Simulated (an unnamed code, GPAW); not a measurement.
**Optical response of MgCd2P2 (model structure)**

Aim: the dielectric function of MgCd2P2 (model structure), and the optical constants that follow from it. The cell was made here by substitution or stacking, whether or not such a phase is known. It was built so: All As replaced by P and Ca replaced by Mg in the P-3m1 structure of CaCd2As2. The cell is first relaxed with the unnamed code.

Calculated with GPAW 26.7.0; DFT, RPBE, plane-wave PAW (GPAW data sets), scalar-relativistic, RPA, optical limit.

### Step 1. Set-up

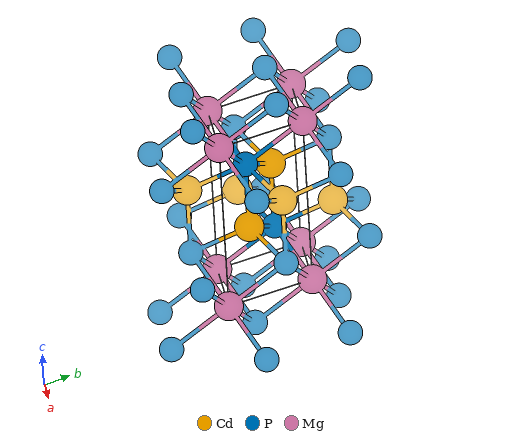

Start, viewed slightly off an axis; cadmium orange, phosphorus blue, magnesium pink. Some periodic images of atoms are drawn too.

Structure file:

```cif
data_structure
_symmetry_space_group_name_H-M 'P 1'
_symmetry_Int_Tables_number 1
_cell_length_a 4.0589
_cell_length_b 4.0589
_cell_length_c 6.6406
_cell_angle_alpha 90.000
_cell_angle_beta 90.000
_cell_angle_gamma 120.000
_cell_volume 94.74
loop_
_atom_site_label
_atom_site_type_symbol
_atom_site_fract_x
_atom_site_fract_y
_atom_site_fract_z
_atom_site_occupancy
Cd1 Cd 0.66667 0.33333 0.36690 1
Cd2 Cd 0.33333 0.66667 0.63310 1
P3 P 0.66667 0.33333 0.76180 1
P4 P 0.33333 0.66667 0.23820 1
Mg5 Mg 0.00000 0.00000 0.00000 1
```

### Step 2. Relaxation

Spectra hang on bond lengths, so the cell is first brought to its minimum.

This step: DFT, RPBE, plane-wave PAW, default files, scalar-relativistic, relaxation (unnamed code).

input.yaml reads:

```yaml
crystal:
  lattice:
    - [4.05886026, 0.0, 0.0]
    - [-2.02943013, 3.51507609, 0.0]
    - [0.0, 0.0, 6.64059487]
  atoms:
    - { symbol: Cd, position: [0.66666667, 0.33333333, 0.3669] }
    - { symbol: Cd, position: [0.33333333, 0.66666667, 0.6331] }
    - { symbol: P, position: [0.66666667, 0.33333333, 0.7618] }
    - { symbol: P, position: [0.33333333, 0.66666667, 0.2382] }
    - { symbol: Mg, position: [0.0, 0.0, 0.0] }
kpoints:
  mp_grid: { grid: [6, 6, 4] }
scf:
  occupations: { method: fermi_dirac, width: 0.05 }
hamiltonian:
  xc: rpbe
output:
  forces: true
  stress: true
relax:
  f_tol: 0.02
  max_steps: 50
  cell: {}
```

The run is started by

```sh
> dft run input.yaml --threads 1 --pin off --max-ram 4096MiB --backend cpu --events-out ev --progress --plain --runs-dir out
```

Numbers of over 12 decimals in the logs are rounded to 6 here.

Output:

```text
Engine: dft, aarch64-unknown-linux-gnu
Pseudopotentials: kind: paw
Pseudopotential: Cd, paw, valence charge 20, recommended cutoff 420 eV (normal), Cd.paw
Pseudopotential: P, paw, valence charge 5, recommended cutoff 420 eV (normal), P.paw
Pseudopotential: Mg, paw, valence charge 10, recommended cutoff 420 eV (normal), Mg.paw
Functional definition: RPBE
  parameter kappa = 0.804
  parameter beta = 0.066725
  exchange = rpbe_x(kappa = kappa, mu = beta*pi^2/3)
  correlation = pbe_c(beta = beta)
Crystal: 5 atoms, lattice volume = 94.743 Å³
Basis set: ecut = 420 eV, 1811 PW (Γ), exchange–correlation on 60×60×90 points (8 copies of the dense FFT grid, shifted against one another)
Bands: 36, of which v1, the nominal top of the filled ones, is band 30 counted from 1 (29 counted from 0)
Symmetry: 12 space group operations
Space group: P-3m1 (ITA 164), of the structure as read, at distance tolerance 4.6e-5 Å
k-points: 24 of 144
Non-local potential: Cd, projectors of the file, l = 0: 3, l = 1: 2, l = 2: 2, l = 3: 1
Non-local potential: P, projectors of the file, l = 0: 2, l = 1: 2, l = 2: 2
Non-local potential: Mg, projectors of the file, l = 0: 3, l = 1: 2, l = 2: 1
PAW form: soft (Blöchl's): semilocal exchange-correlation on the pseudo side does not see the compensation charge
PAW frozen core: Cd, regenerated for the run's functional, and the local potential with it (the file was generated under x = pbe(κ = 0.804, μ = 0.219515), c = pbe(β = 0.066725))
PAW frozen core: P, regenerated for the run's functional, and the local potential with it (the file was generated under x = pbe(κ = 0.804, μ = 0.219515), c = pbe(β = 0.066725))
PAW frozen core: Mg, regenerated for the run's functional, and the local potential with it (the file was generated under x = pbe(κ = 0.804, μ = 0.219515), c = pbe(β = 0.066725))
PAW one-centre angular grid: Cd, 590 points (default); XC on 64 Gauss nodes
PAW one-centre angular grid: P, 110 points (default); XC on 64 Gauss nodes
PAW one-centre angular grid: Mg, 110 points (default); XC on 64 Gauss nodes
Initial density: superposition of atomic densities (neutral atoms: chi_scale 0, normalization atom), corrected by the library's trained network
Initial wavefunctions: pseudopotential atomic-orbital guess
Functional: x = rpbe, c = pbe(β = 0.066725)
SCF iter   1: F=—  HF=-19970.236097 eV  |F-HF|=—  |Δ(HF+E_count)|=         —  Δρ=3.69e-3  dr2=1.26e-2  ethr=1.77e-3  ⟨swp⟩=7.2  Hψ=3582  notcnv=0
preconditioner: auto → Resta (q_TF=auto, 2.528 Å⁻¹)  ε∞=5.4  [insulator: Δε(μ)=0.758 eV  Ē_g=10.954 eV  σ=0.050 eV  W_gap=1.00  n_scr=22 (ndim 8)  ℏωp=22.9 eV  f_vac=0.012  D(μ)=0.00/eV (n_scr^D=0)  ε∞_Penn≈5.4]
SCF iter   2: F=—  HF=-19970.234823 eV  |F-HF|=—  |Δ(HF+E_count)|=   1.27e-3  Δρ=1.48e-3  dr2=2.19e-3  ethr=2.10e-5  ⟨swp⟩=2.0  Hψ=1491  notcnv=0  defer=8
SCF iter   3: F=—  HF=-19970.234662 eV  |F-HF|=—  |Δ(HF+E_count)|=   1.61e-4  Δρ=5.84e-4  dr2=3.62e-4  ethr=3.66e-6  ⟨swp⟩=2.0  Hψ=931  notcnv=0  defer=8
SCF iter   4: F=—  HF=-19970.234655 eV  |F-HF|=—  |Δ(HF+E_count)|=   6.49e-6  Δρ=1.46e-4  dr2=2.22e-5  ethr=6.03e-7  ⟨swp⟩=2.0  Hψ=1299  notcnv=0  defer=8
SCF iter   5: F=—  HF=-19970.234764 eV  |F-HF|=—  |Δ(HF+E_count)|=   1.09e-4  Δρ=4.57e-5  dr2=1.89e-6  ethr=3.71e-8  ⟨swp⟩=2.0  Hψ=1514  notcnv=0  defer=8
SCF iter   6: F=—  HF=-19970.234767 eV  |F-HF|=—  |Δ(HF+E_count)|=   2.53e-6  Δρ=1.03e-5  dr2=1.81e-7  ethr=3.15e-9  ⟨swp⟩=2.0  Hψ=1343  notcnv=0  defer=8
SCF iter   7: F=-19970.234767 eV  HF=-19970.234767 eV  |F-HF|=3.36e-8  |Δ(HF+E_count)|=   3.28e-7  Δρ=3.42e-6  dr2=2.25e-8  ethr=1.67e-10  ⟨swp⟩=4.8  Hψ=2813  notcnv=0
SCF 1 converged in 7 iterations: F = -19970.234767 eV  dr2 = 2.25e-8
  greatest PAW one-centre occupation: 1.000 electrons in one spin orbital (limit 2), on the Cd atom at site 1 (counted from 0), in its partial waves of l = 0
relax step   1: F+E_penalty+E_count = -19970.23476718 eV  Δ(F+E_penalty+E_count) = +0.000e0 eV  max|allowed force component| = 1.781e0 eV/Å  Δτ_max = 0.0000 Å  P = +13.594 GPa  Ω = 94.743 Å³  (7 SCF iters, dr2 threshold 1.00e-7 eV, accepted)
Crystal: 5 atoms, lattice volume = 106.816 Å³
Basis set: ecut = 420 eV, 2069 PW (Γ), exchange–correlation on 60×60×90 points (8 copies of the dense FFT grid, shifted against one another)
Initial density: handed on by an earlier stage of this run
Initial wavefunctions: those handed on with the density
iter 1 solved again at ethr=2.07e-4 eV; its pass at ethr=3.10e-3 eV (dr2=1.24e-1 eV) is discarded
SCF iter   1: F=—  HF=-19970.960066 eV  |F-HF|=—  |Δ(HF+E_count)|=         —  Δρ=8.56e-3  dr2=1.27e-1  ethr=2.07e-4  ⟨swp⟩=1.8  Hψ=4749  notcnv=0
preconditioner: auto → Resta (q_TF=auto, 2.478 Å⁻¹)  ε∞=5.3  [insulator: Δε(μ)=0.562 eV  Ē_g=10.377 eV  σ=0.050 eV  W_gap=0.99  n_scr=22 (ndim 8)  ℏωp=21.6 eV  f_vac=0.031  D(μ)=0.01/eV (n_scr^D=0)  ε∞_Penn≈5.3]
SCF iter   2: F=—  HF=-19970.930849 eV  |F-HF|=—  |Δ(HF+E_count)|=   2.92e-2  Δρ=3.42e-3  dr2=1.77e-2  ethr=2.07e-4  ⟨swp⟩=2.4  Hψ=1355  notcnv=0
SCF iter   3: F=—  HF=-19970.929310 eV  |F-HF|=—  |Δ(HF+E_count)|=   1.54e-3  Δρ=1.30e-3  dr2=2.26e-3  ethr=2.95e-5  ⟨swp⟩=2.0  Hψ=1245  notcnv=0  defer=1
SCF iter   4: F=—  HF=-19970.930732 eV  |F-HF|=—  |Δ(HF+E_count)|=   1.42e-3  Δρ=4.36e-4  dr2=3.37e-4  ethr=3.77e-6  ⟨swp⟩=2.0  Hψ=1305  notcnv=0  defer=1
SCF iter   5: F=—  HF=-19970.931307 eV  |F-HF|=—  |Δ(HF+E_count)|=   5.75e-4  Δρ=1.60e-4  dr2=3.82e-5  ethr=5.62e-7  ⟨swp⟩=2.0  Hψ=1292  notcnv=0  defer=1
SCF iter   6: F=—  HF=-19970.931416 eV  |F-HF|=—  |Δ(HF+E_count)|=   1.09e-4  Δρ=4.83e-5  dr2=5.61e-6  ethr=6.36e-8  ⟨swp⟩=2.1  Hψ=1253  notcnv=0  defer=1
SCF iter   7: F=-19970.931430 eV  HF=-19970.931429 eV  |F-HF|=4.97e-7  |Δ(HF+E_count)|=   1.29e-5  Δρ=1.22e-5  dr2=2.17e-7  ethr=8.33e-10  ⟨swp⟩=3.6  Hψ=3504  notcnv=0
SCF 2 converged in 7 iterations: F = -19970.931430 eV  dr2 = 2.17e-7
relax step   2: F+E_penalty+E_count = -19970.93142955 eV  Δ(F+E_penalty+E_count) = -6.967e-1 eV  max|allowed force component| = 1.651e-1 eV/Å  Δτ_max = 0.1182 Å  P = +1.001 GPa  Ω = 106.816 Å³  energy of the carried Pulay correction = -3.304e-3 eV  (7 SCF iters, dr2 threshold 5.00e-7 eV, accepted)
Crystal: 5 atoms, lattice volume = 108.614 Å³
Basis set: ecut = 420 eV, 2093 PW (Γ), exchange–correlation on 60×60×90 points (8 copies of the dense FFT grid, shifted against one another)
iter 1 solved again at ethr=8.21e-6 eV; its pass at ethr=3.10e-3 eV (dr2=4.92e-3 eV) is discarded
SCF iter   1: F=—  HF=-19970.946576 eV  |F-HF|=—  |Δ(HF+E_count)|=         —  Δρ=1.98e-3  dr2=5.14e-3  ethr=8.21e-6  ⟨swp⟩=2.1  Hψ=4461  notcnv=0
preconditioner: auto → Resta (q_TF=auto, 2.471 Å⁻¹)  ε∞=5.4  [insulator: Δε(μ)=0.459 eV  Ē_g=10.196 eV  σ=0.050 eV  W_gap=0.97  n_scr=22 (ndim 8)  ℏωp=21.4 eV  f_vac=0.023  D(μ)=0.01/eV (n_scr^D=0)  ε∞_Penn≈5.4]
SCF iter   2: F=—  HF=-19970.945888 eV  |F-HF|=—  |Δ(HF+E_count)|=   6.88e-4  Δρ=1.06e-3  dr2=1.12e-3  ethr=8.21e-6  ⟨swp⟩=2.0  Hψ=952  notcnv=0
SCF iter   3: F=—  HF=-19970.945834 eV  |F-HF|=—  |Δ(HF+E_count)|=   5.40e-5  Δρ=2.84e-4  dr2=1.22e-4  ethr=1.87e-6  ⟨swp⟩=2.0  Hψ=1026  notcnv=0
SCF iter   4: F=—  HF=-19970.945929 eV  |F-HF|=—  |Δ(HF+E_count)|=   9.53e-5  Δρ=1.20e-4  dr2=1.38e-5  ethr=2.04e-7  ⟨swp⟩=2.0  Hψ=1296  notcnv=0
SCF iter   5: F=—  HF=-19970.945929 eV  |F-HF|=—  |Δ(HF+E_count)|=   4.70e-7  Δρ=3.57e-5  dr2=1.34e-6  ethr=2.30e-8  ⟨swp⟩=2.0  Hψ=1491  notcnv=0
SCF iter   6: F=-19970.945931 eV  HF=-19970.945931 eV  |F-HF|=1.25e-7  |Δ(HF+E_count)|=   1.32e-6  Δρ=7.37e-6  dr2=8.38e-8  ethr=8.33e-10  ⟨swp⟩=5.0  Hψ=2915  notcnv=0
SCF 3 converged in 6 iterations: F = -19970.945931 eV  dr2 = 8.38e-8
relax step   3: F+E_penalty+E_count = -19970.94593080 eV  Δ(F+E_penalty+E_count) = -1.450e-2 eV  max|allowed force component| = 7.578e-2 eV/Å  Δτ_max = 0.0403 Å  P = -0.041 GPa  Ω = 108.614 Å³  energy of the carried Pulay correction = -3.763e-3 eV  (6 SCF iters, dr2 threshold 5.00e-7 eV, accepted)
[...]
relax step   4: F+E_penalty+E_count = -19970.94751148 eV  Δ(F+E_penalty+E_count) = -1.581e-3 eV  max|allowed force component| = 1.627e-2 eV/Å  Δτ_max = 0.0116 Å  P = +0.006 GPa  Ω = 108.307 Å³  energy of the carried Pulay correction = -3.685e-3 eV  (5 SCF iters, dr2 threshold 3.59e-7 eV, accepted)
[...]
relax step   5: F+E_penalty+E_count = -19970.94764898 eV  Δ(F+E_penalty+E_count) = -1.375e-4 eV  max|allowed force component| = 6.272e-3 eV/Å  Δτ_max = 0.0035 Å  P = -0.002 GPa  Ω = 108.247 Å³  energy of the carried Pulay correction = -3.670e-3 eV  (5 SCF iters, dr2 threshold 1.61e-8 eV, accepted)
Basis set: ecut = 420 eV, 2093 PW (Γ), exchange–correlation on 60×60×96 points (8 copies of the dense FFT grid, shifted against one another)
Initial wavefunctions: pseudopotential atomic-orbital guess (no wavefunctions were taken with the density)
iter 1 solved again at ethr=9.41e-8 eV; its pass at ethr=3.10e-3 eV (dr2=5.65e-5 eV) is discarded
SCF iter   1: F=—  HF=-19970.951181 eV  |F-HF|=—  |Δ(HF+E_count)|=         —  Δρ=2.37e-4  dr2=9.92e-6  ethr=9.41e-8  ⟨swp⟩=4.0  Hψ=5925  notcnv=0
preconditioner: auto → Resta (q_TF=auto, 2.473 Å⁻¹)  ε∞=5.4  [insulator: Δε(μ)=0.479 eV  Ē_g=10.178 eV  σ=0.050 eV  W_gap=0.98  n_scr=22 (ndim 8)  ℏωp=21.4 eV  f_vac=0.023  D(μ)=0.01/eV (n_scr^D=0)  ε∞_Penn≈5.4]
SCF iter   2: F=—  HF=-19970.951231 eV  |F-HF|=—  |Δ(HF+E_count)|=   5.04e-5  Δρ=1.14e-4  dr2=2.49e-6  ethr=1.65e-8  ⟨swp⟩=2.0  Hψ=1385  notcnv=0
SCF iter   3: F=—  HF=-19970.951236 eV  |F-HF|=—  |Δ(HF+E_count)|=   4.45e-6  Δρ=2.93e-5  dr2=1.51e-7  ethr=4.15e-9  ⟨swp⟩=2.0  Hψ=1292  notcnv=0
SCF iter   4: F=—  HF=-19970.951236 eV  |F-HF|=—  |Δ(HF+E_count)|=   6.79e-7  Δρ=2.05e-6  dr2=1.20e-9  ethr=2.52e-10  ⟨swp⟩=2.0  Hψ=1297  notcnv=0
SCF iter   5: F=—  HF=-19970.951236 eV  |F-HF|=—  |Δ(HF+E_count)|=   4.05e-9  Δρ=4.00e-7  dr2=1.04e-10  ethr=1.99e-12  ⟨swp⟩=2.0  Hψ=1527  notcnv=0
SCF iter   6: F=-19970.951236 eV  HF=-19970.951236 eV  |F-HF|=0.00e0  |Δ(HF+E_count)|=  1.27e-10  Δρ=7.76e-8  dr2=9.10e-12  ethr=1.00e-12  ⟨swp⟩=5.0  Hψ=2952  notcnv=0
SCF 6 converged in 6 iterations: F = -19970.951236 eV  dr2 = 9.10e-12
relax step   6: F+E_penalty+E_count = -19970.95123632 eV  Δ(F+E_penalty+E_count) = -3.587e-3 eV  max|allowed force component| = 6.310e-3 eV/Å  Δτ_max = 0.0000 Å  P = +0.007 GPa  Ω = 108.247 Å³  stress off target by 2.83e-2 GPa  SCF on the basis re-selected at this cell (its energy is not comparable with the rows above)  (6 SCF iters)
basis re-selected at this cell: Δ(F+E_penalty+E_count) = -3.587e-3 eV, ΔP = +0.010 GPa vs the last step (what re-selecting the basis moved, of the pressure what is left beyond the Pulay correction that the steps carried, after the strain that the cell walked since its last selection, with what the two solves' SCF thresholds leave and, on support functions, any second-order correction that the steps lacked; it is no measure of the basis error at this ecutwfc). The dense FFT grid was sized anew with the basis: this SCF ran on 30×30×48 points, the steps before it on 30×30×45, so part of this shift can come from that change (see relax.cell in the input reference). [rest of the remark cut]
SCF converged after 6 iterations
Free energy (F): -19970.951236 eV
Harris-Foulkes:  -19970.951236 eV  (|F-HF|=0.00e0)
Internal energy: -19970.951036 eV  (E = F + TS)
E sigma→0 (E₀):  -19970.951136 eV
Entropy (-TS):   -0.000200 eV (-0.040 meV/atom)
Fermi energy:    9.372022 eV
--- Per-component energies (eV) ---
  E_band       = -1277.600184
  E_kinetic    = 1221.958256
  E_local      = -9439.137358  (includes V_loc(G=0)·N_el)
  E_nonlocal   = 225.450412
  E_hartree    = 4218.170824
  E_xc         = -505.536913
  E_vxc        = -601.053843  (∫ρ·V_xc dr)
  E_paw        = -9622.518264  (= ΣΔE_a)
  E_vpaw       = -1121.159200  (= ΣTr[D̂ρ^β])
  E_aug_tail   = 0.000027  (compensation charges beyond the density's cutoff)
  E_ewald      = -6069.027020
  E_core_change = -0.311002  (= ΣΔE_core)
  E_smearing   = -0.000200  (= −TS)
  E_closure    = -0.000000  (closes the sum)
  Σ components = -19970.951236   (vs F -19970.951236, Δ=0.00e0)
--- Forces (eV/Å), atoms counted from 1 ---
  atom   1  Cd    -0.00000000     0.00000000     0.00630956
  atom   2  Cd     0.00000000    -0.00000000    -0.00630956
  atom   3  P      0.00000000     0.00000000    -0.00262864
  atom   4  P      0.00000000    -0.00000000     0.00262864
  atom   5  Mg     0.00000000     0.00000000     0.00000000
  max |Σ_I F_I| component: 8.67e-19 eV/Å
--- Stress (GPa, compression-positive) ---
        0.024949       0.000000      -0.000000
       -0.000000       0.024949       0.000000
       -0.000000       0.000000      -0.028313
  P = ⅓ Tr σ = 0.0072 GPa (0.072 kbar)
--- Relaxed structure (5 steps of the walk, 5 accepted, 1 SCFs on fresh bases) ---
  F+E_penalty+E_count = -19970.95123632 eV   max|allowed force component| = 6.310e-3 eV/Å   (the final SCF, on the basis selected at the relaxed cell)
  cell:  # Å, volume = 108.2465 Å³
    - [4.254398, 0.0, 0]
    - [-2.127199, 3.684417, 0]
    - [0, 0, 6.905687]
  atoms:
    - { symbol: Cd, position: [0.666667, 0.333333, 0.360917] }
    - { symbol: Cd, position: [0.333333, 0.666667, 0.639083] }
    - { symbol: P, position: [0.666667, 0.333333, 0.782177] }
    - { symbol: P, position: [0.333333, 0.666667, 0.217823] }
    - { symbol: Mg, position: [0, 0, -1.69799585949583e-19] }
```

Wall time 18 s (1 thread of Arm Neoverse V2, shared host); peak memory 0.39 GiB.

Relaxation path:

| step | energy less that of the first step (eV) | largest force component (eV/Å) | pressure (GPa) | volume (Å³) |
| --- | --- | --- | --- | --- |
| 1 | 0.0000 | 1.7808 | 13.59 | 94.74 |
| 2 | -0.6967 | 0.1651 | 1.00 | 106.82 |
| 3 | -0.7112 | 0.0758 | -0.04 | 108.61 |
| 4 | -0.7127 | 0.0163 | 0.01 | 108.31 |
| 5 | -0.7129 | 0.0063 | 0.00 | 108.25 |
| 6* | -0.7165 | 0.0063 | 0.01 | 108.25 |

Relaxation steps marked * repeat the geometry before them on a plane-wave basis chosen anew for their cell, so energy and pressure can jump there.

Forces are held to the 12 operations that the run works with; a distortion that breaks them can't arise in this run.

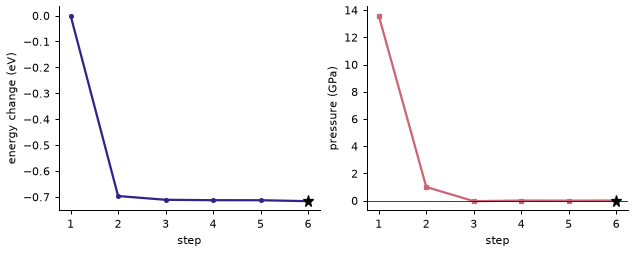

Energy and pressure along the relaxation. Stars mark steps on a basis chosen anew.

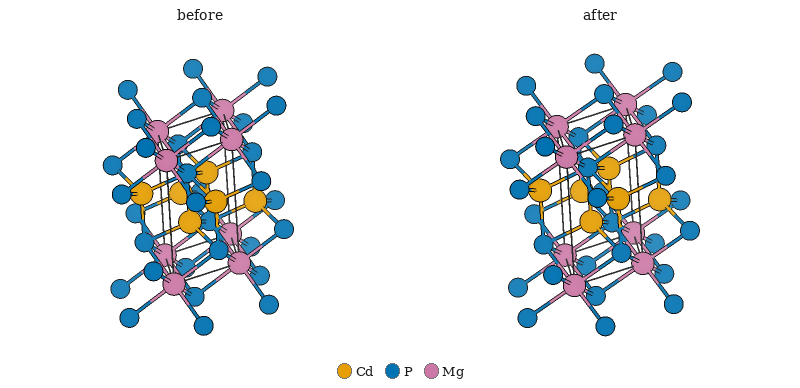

The structure before and after the relaxation, drawn at the same scale.

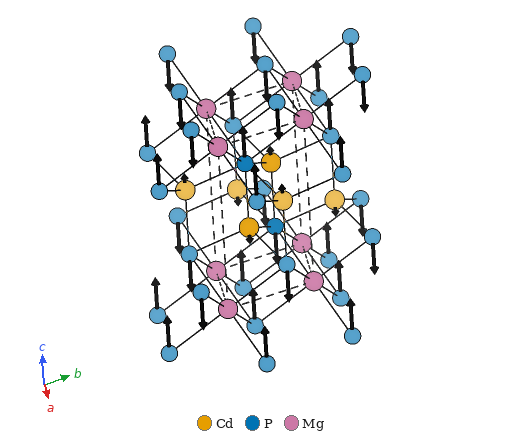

Displacements in the relaxation, exaggerated, measured against the changing cell; the longest in the cell stands for 0.14 Å. Some periodic images of atoms are drawn too.

| conventional cell, symmetrised | before | after | change |
| --- | --- | --- | --- |
| a (Å) | 4.059 | 4.254 | +4.8 % |
| b (Å) | 4.059 | 4.254 | +4.8 % |
| c (Å) | 6.641 | 6.906 | +4.0 % |
| volume (Å³/atom) | 18.95 | 21.65 | +14.3 % |

The atoms that moved most (Å, as changes of fractional coordinates times the final cell):

| atom | dx | dy | dz | length |
| --- | --- | --- | --- | --- |
| P3 | 0.000 | 0.000 | 0.141 | 0.141 |
| P4 | 0.000 | 0.000 | -0.141 | 0.141 |
| Cd1 | 0.000 | 0.000 | -0.041 | 0.041 |
| Cd2 | 0.000 | 0.000 | 0.041 | 0.041 |

The relaxed structure:

```cif
data_structure
_symmetry_space_group_name_H-M 'P 1'
_symmetry_Int_Tables_number 1
_cell_length_a 4.2544
_cell_length_b 4.2544
_cell_length_c 6.9057
_cell_angle_alpha 90.000
_cell_angle_beta 90.000
_cell_angle_gamma 120.000
_cell_volume 108.25
loop_
_atom_site_label
_atom_site_type_symbol
_atom_site_fract_x
_atom_site_fract_y
_atom_site_fract_z
_atom_site_occupancy
Cd1 Cd 0.66667 0.33333 0.36092 1
Cd2 Cd 0.33333 0.66667 0.63908 1
P3 P 0.66667 0.33333 0.78218 1
P4 P 0.33333 0.66667 0.21782 1
Mg5 Mg 0.00000 0.00000 0.00000 1
```

The relaxation ends with a largest force component of 0.0063 eV/Å and a pressure of 0.01 GPa.

(Part 1 of 2 ends here.)

[Machine, clock and banner lines and Python warnings are left out of the logs.]

[Logs are printed without paths, hosts, clocks, repeated set-up lines and the standing remarks that a program may print on its own settings, such as how far it seeks lower states.]

[Hosts, paths, dates, database ids (printed as entryN), source tags and the programs' standing remarks are cut or masked in the printed files.]
